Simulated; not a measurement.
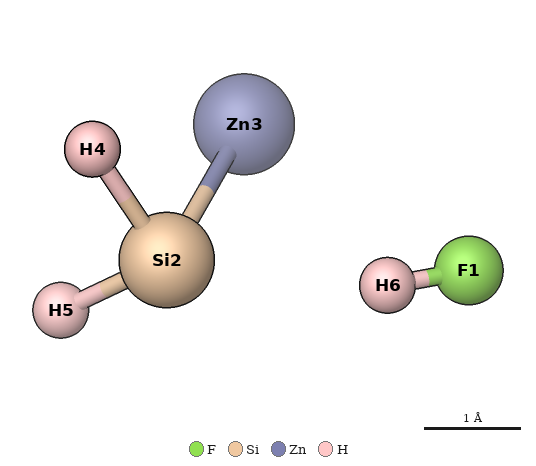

Orthographic view. Depth is shown by fading: the farther an atom, the more it takes the colour of the background. The computed structure is the end point of a PBE0-D4/def2-TZVP optimisation. No frequency run is at hand to confirm it as a minimum.

List all interatomic distances (Å) as a matrix.

```tsv
atom	F1	Si2	Zn3	H4	H5	H6
F1	0.00					
Si2	3.23	0.00				
Zn3	3.08	2.46	0.00			
H4	4.32	1.52	2.90	0.00		
H5	4.32	1.52	2.90	2.26	0.00	
H6	0.95	2.35	2.78	3.51	3.51	0.00
```

The PBE0-D4/def2-TZVP run behind this (6 atoms in its input) took 23 s (wall time) on 2 threads of Arm Neoverse V2. The host was shared with other jobs. The program was a development build.
